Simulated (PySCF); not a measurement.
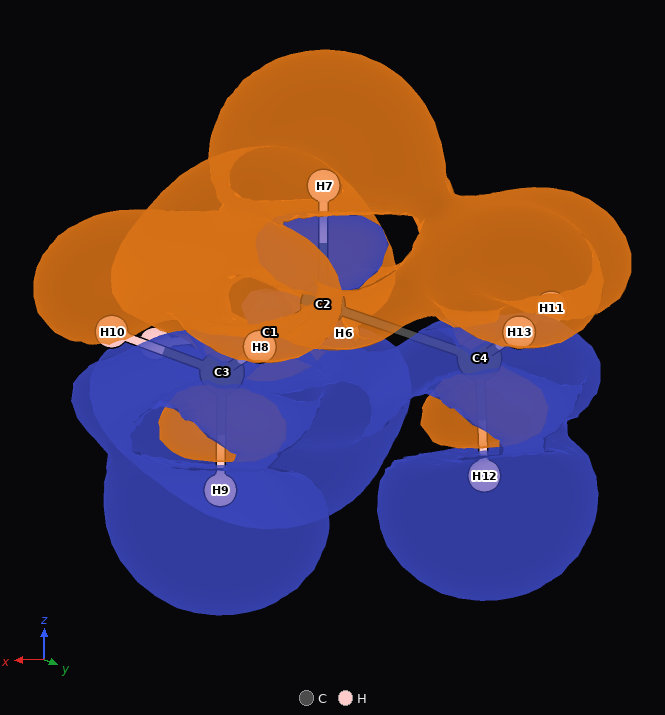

*C4H9, doublet, SMILES `[CH2]C(C)C`. Change of the electron density in a uniform field of 0.41 V/Å, surfaces at ±0.0015 e/Å³ (orange: gain, blue: loss).*

Level of theory: ωB97X/def2-SVPD (PySCF), at a geometry from GFN2-xTB. No frequency check shows the geometry to be a minimum. The stability of the open-shell solution wasn't checked. GFN2-xTB doesn't know the spin state, so this open-shell geometry is rough.

Coordinates in Å:

```
C1       0.0001   -1.4673   -0.0925
C2      -0.0001   -0.0628    0.3574
C3       1.2613    0.6736   -0.1054
C4      -1.2614    0.6735   -0.1054
H5       0.9220   -1.9976   -0.2281
H6      -0.9218   -1.9977   -0.2281
H7       0.0001   -0.0412    1.4643
H8       1.2709    1.6917    0.2775
H9       1.2936    0.7128   -1.1920
H10      2.1538    0.1631    0.2482
H11     -2.1538    0.1628    0.2483
H12     -1.2937    0.7126   -1.1920
H13     -1.2710    1.6915    0.2775
```

The field was applied in both directions; the picture shows the one opposite to the script's first.

Along which Cartesian direction does the field point?

Along −z: electrons gather on the +z side, against the field.

How large is the response?

The induced dipole is 0.93 D (along the field); α along this axis, from the fields in both directions, is 46 bohr³ (6.8 Å³).

Cost of the run: 94 s on 1 thread of Arm Neoverse V1 (shared host), peak memory 0.75 GiB.
